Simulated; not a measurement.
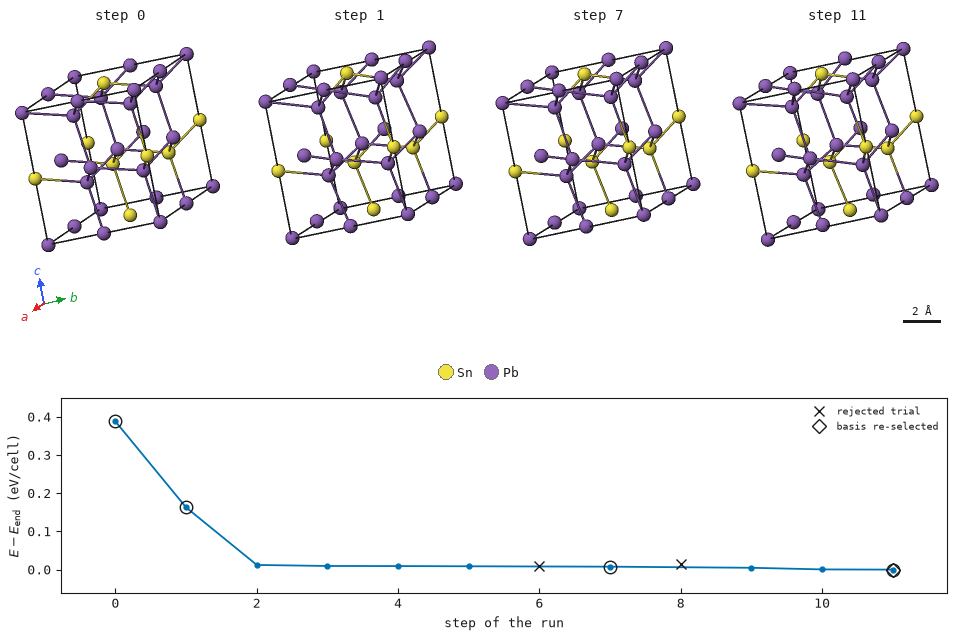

Frames of a relaxation of crystalline SnPb3 (a generated structure, set up in P1) (coarse preliminary run), marked on the history of the run. The picture is a ball-and-stick view of the cell of the calculation, reduced to other axes, seen slightly off an axis. Lengths and directions refer to the drawn axes.

Case: elements placed on the diamond lattice at random.

These are results of DFT PBE, scalar-relativistic, plane waves, PAW, not measurements.

Input
```yaml
crystal:
  lattice:
    - [-6.929127, 6.929127, 0.0]
    - [-6.929127, 0.0, 6.929127]
    - [0.0, 6.929127, 6.929127]
  atoms:
    - { symbol: Sn, position: [0.4989908218, 0.9979154831, 0.0007021782] }
    - { symbol: Sn, position: [0.0006650075, 0.5019722926, 0.498645531] }
    - { symbol: Sn, position: [0.3725879415, 0.875260215, 0.3767392005] }
    - { symbol: Sn, position: [0.8715043239, 0.3773611279, 0.3753211044] }
    - { symbol: Pb, position: [3.8331e-05, 0.0049889854, 0.9963742507] }
    - { symbol: Pb, position: [0.9992735262, 0.4996643066, 0.0025946258] }
    - { symbol: Pb, position: [0.9997247078, 0.9986142591, 0.5018521902] }
    - { symbol: Pb, position: [0.4974975744, 0.503690506, 0.9988025204] }
    - { symbol: Pb, position: [0.4983742422, 0.00013862, 0.4966275966] }
    - { symbol: Pb, position: [0.5011681018, 0.5001301371, 0.4994198989] }
    - { symbol: Pb, position: [0.8788474212, 0.8725126682, 0.3751506556] }
    - { symbol: Pb, position: [0.8738596499, 0.8744467719, 0.878211484] }
    - { symbol: Pb, position: [0.3761673736, 0.3765515267, 0.372537905] }
    - { symbol: Pb, position: [0.3737564746, 0.8720896231, 0.877383168] }
    - { symbol: Pb, position: [0.8794438382, 0.3698401923, 0.8799747638] }
    - { symbol: Pb, position: [0.3801805309, 0.3722713365, 0.875053686] }
  symmetry: { detect: false }
basis:
  ecutwfc: 420
kpoints:
  mp_grid: { grid: [2, 2, 2], shift: [0.5, 0.5, 0.5] }
hamiltonian:
  xc: pbe
scf:
  occupations: { method: gaussian, width: 0.1 }
  lower_state_search: "off"
output:
  forces: true
  stress: true
  eigenvalues: true
relax:
  adjacent_minimum: "off"
  f_tol: 0.04
  max_steps: 50
  cell: { stress_tol: 0.3 }
```

Command:
```bash
dft run input.yaml --threads 4 --pin off --max-ram 9216MiB --backend cpu --events-out ev --progress --plain --runs-dir out
```

Q: Describe the path.

A: The largest move relative to the cell is that of Pb15, 0.19 Å along [1 −1 −1]. Largest moves by element: Pb 0.19 Å, Sn 0.15 Å. The volume changes by +0.7 %, with a 9.799 → 9.641 Å (−1.6 %), b 9.799 → 9.928 Å (+1.3 %), c 9.799 → 10.101 Å (+3.1 %), β 60.0° → 58.3°, γ 60.0° → 59.1°. Near-neighbour distances that change, for instance: Pb5–Pb15 2.920 → 3.045 Å, Sn2–Sn4 3.017 → 2.908 Å, Sn1–Sn3 3.009 → 2.916 Å, Pb8–Pb14 2.948 → 3.038 Å. Bond angles that change, for instance: Pb8–Pb13–Pb10 109.9° → 100.5°, Pb5–Pb15–Pb6 111.4° → 102.3°, Pb12–Pb6–Pb15 110.4° → 101.7°. The space group stays P1 (No. 1). The energy falls by 0.388 eV per cell of the calculation in 8 accepted moves (11 points after the start). The largest force component goes from 0.68 to 0.016 eV/Å. The pressure goes from 0.46 to −0.01 GPa. The line search rejected the trial steps at points 6, 8 of the run. At 1 point the geometry stayed and the basis and grid were re-selected for the new cell (energy shift of 0.6 meV per cell of the calculation at most each time). Cost: 110 s on 4 threads of Intel(R) Xeon(R) 6975P-C (Granite Rapids), with other jobs on the host, peak memory 2 GiB. From step 0 to 1: Pb15 moves most (0.20 Å), volume +1.9 %, energy −0.225 eV per cell of the calculation. From step 1 to 7: Pb16 moves most (0.09 Å), volume −1.2 %, energy −0.155 eV per cell of the calculation. From step 7 to 11: Pb8 moves most (0.09 Å), energy −7.7 meV per cell of the calculation.

| step | E − E(0), meV/atom | largest force component, eV/Å | pressure, GPa | volume, Å³/atom | note |
| --- | --- | --- | --- | --- | --- |
| 0 | 0.00 | 0.6750 | 0.46 | 41.586 |  |
| 1 | -14.07 | 0.4869 | -0.30 | 42.396 |  |
| 2 | -23.48 | 0.0500 | -0.08 | 42.063 |  |
| 3 | -23.65 | 0.0096 | -0.01 | 41.959 |  |
| 4 | -23.66 | 0.0072 | 0.00 | 41.938 |  |
| 5 | -23.70 | 0.0097 | 0.02 | 41.910 |  |
| 6 | -23.68 | 0.0428 | 0.05 | 41.828 | rejected |
| 7 | -23.76 | 0.0112 | 0.02 | 41.898 |  |
| 8 | -23.38 | 0.0917 | 0.01 | 41.838 | rejected |
| 9 | -23.94 | 0.0128 | -0.01 | 41.920 |  |
| 10 | -24.21 | 0.0158 | -0.01 | 41.888 |  |
| 11 | -24.24 | 0.0158 | -0.01 | 41.888 | same geometry, new basis |
